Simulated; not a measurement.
## Single-point calculation, with input and output: C2H6O

The run: single-point calculation of C2H6O. Method and program: wB97M-V/aug-cc-pVDZ, RKS.

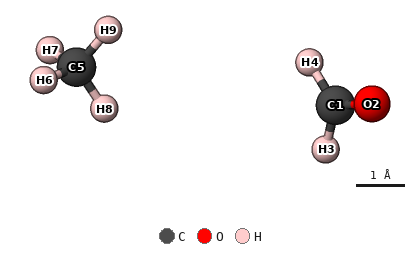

*The input geometry (ball-and-stick view, seen at a tilt; atoms are numbered from 1 in the order of the input).*

**Key numbers**

- outcome: converged
- total energy: −154.949578 hartree
- basis functions: 123
- SCF solution under orbital rotations: stable
- hardware: 1 thread of Intel Xeon @ 2.50GHz (Skylake/Cascade Lake), 189 GiB of memory available, shared host
- wall time: 16 s
- peak memory: 0.25 GiB

**Input**
```yaml
crystal:
  periodic: [false, false, false]
  atoms:
    - {symbol: C, position_ang: [-0.002820, -0.002200, -0.003300]}
    - {symbol: O, position_ang: [0.691980, 0.544400, 0.801300]}
    - {symbol: H, position_ang: [-0.544820, 0.559700, -0.790500]}
    - {symbol: H, position_ang: [-0.144320, -1.101900, -0.007500]}
    - {symbol: C, position_ang: [-0.356010, -3.876520, -4.313010]}
    - {symbol: H, position_ang: [0.571760, -3.874130, -4.884500]}
    - {symbol: H, position_ang: [-1.033100, -4.625430, -4.722860]}
    - {symbol: H, position_ang: [-0.822270, -2.893480, -4.373260]}
    - {symbol: H, position_ang: [-0.140280, -4.112950, -3.271450]}
basis:
  gaussian:
    orbitals: aug-cc-pVDZ
hamiltonian:
  xc: {name: wB97M-V}
```

Run as:
```bash
dft run run.yaml --threads 1 --pin off --max-ram 2610MiB --events-out events.jsonl --progress --plain --runs-dir runs
```

**Log**
```
Functional definition: wB97M-V
  name "wB97M-V"
  parameter omega = 0.3/bohr
  parameter cx = 0.15
  parameter cx01 = 1.007
  parameter cx10 = 0.259
  parameter css00 = 0.443
  parameter css04 = -1.437
  parameter css10 = -4.535
  parameter css20 = -3.390
  parameter css43 = 4.278
  parameter cos00 = 1.000
  parameter cos10 = 1.358
  parameter cos20 = 2.924
  parameter cos21 = -8.812
  parameter cos60 = -1.390
  parameter cos61 = 9.142
  parameter b = 6.0
  parameter c = 0.01
  gx(w, u) = 1 - cx + cx01*u + cx10*w
  gss(w, u) = css00 + css04*u^4 + css10*w + css20*w^2 + css43*w^4*u^3
  gos(w, u) = cos00 + cos10*w + (cos20 + cos21*u)*w^2 + (cos60 + cos61*u)*w^6
  exchange = spin_sum(e_x_unif_sr(omega)*gx(b97_w, b97_u_x)) + cx*exact_x_sr(omega) + exact_x_lr(omega)
  correlation = spin_sum(e_c_pw_mod_same_spin*gss(b97_w, b97_u_same))
      + integral(e_c_pw_mod_opposite_spin*gos(b97_w_opposite, b97_u_opposite)) + vv10(b, c)
1031 factors; their error is unknown
531 factors; integrals over basis functions are off by at most 6.4e-6 eV
mean field evaluation 1: about -4211.0962 eV, gradient 5.0e1 eV
mean field evaluation 2: about -4210.9460 eV, gradient 5.5e1 eV
mean field evaluation 4: about -4216.3866 eV, gradient 1.6e0 eV
mean field evaluation 8: about -4216.3977 eV, gradient 8.4e-2 eV
mean field evaluation 16: about -4216.3927 eV, gradient 2.1e-5 eV
mean field -4216.39271944 eV, -154.9495744658 hartree, gradient 2.1e-5 eV, S^2 0.000000; 0 other end points of the search recorded, 0 dependent functions left out
reference -4216.39282584 eV, -154.9495783758 hartree; 13, 13 occupied and 110, 110 virtual orbitals, 1031 factors
Total energy: -4216.39282584 eV, -154.9495783758 hartree
```
